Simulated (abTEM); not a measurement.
# Simulated microscope pictures of ZrCu along [001]

ZrCu in the cubic space group Pm3̄m, with a = 3.273 Å. Multislice simulation (abTEM) with 200 keV electrons focused to a probe of 18 mrad half-angle, through 20 Å of crystal along [001], with the atoms at rest. The potential is that of free atoms plus the change by bonding from a density by PBE in GPAW (a 450 eV cutoff and 7 × 7 × 7 k-points). The annular bright-field detector collects from 9 to 18 mrad. Symbols in the lower left quarter mark the atom columns.

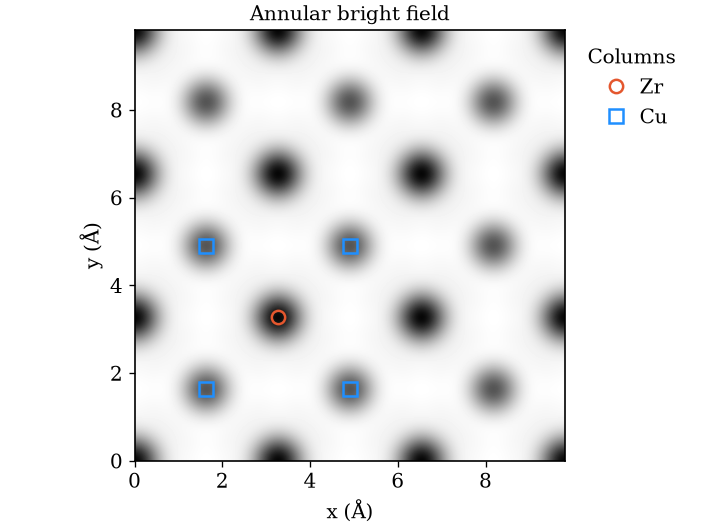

In the annular bright field atoms are dark: the Zr column lies about 53 % under the open gap and Cu about 36 %.

Cost of the run (abTEM, STEM image, ZrCu): 8.6 s of wall time on 1 thread of Arm Neoverse N1, shared host.
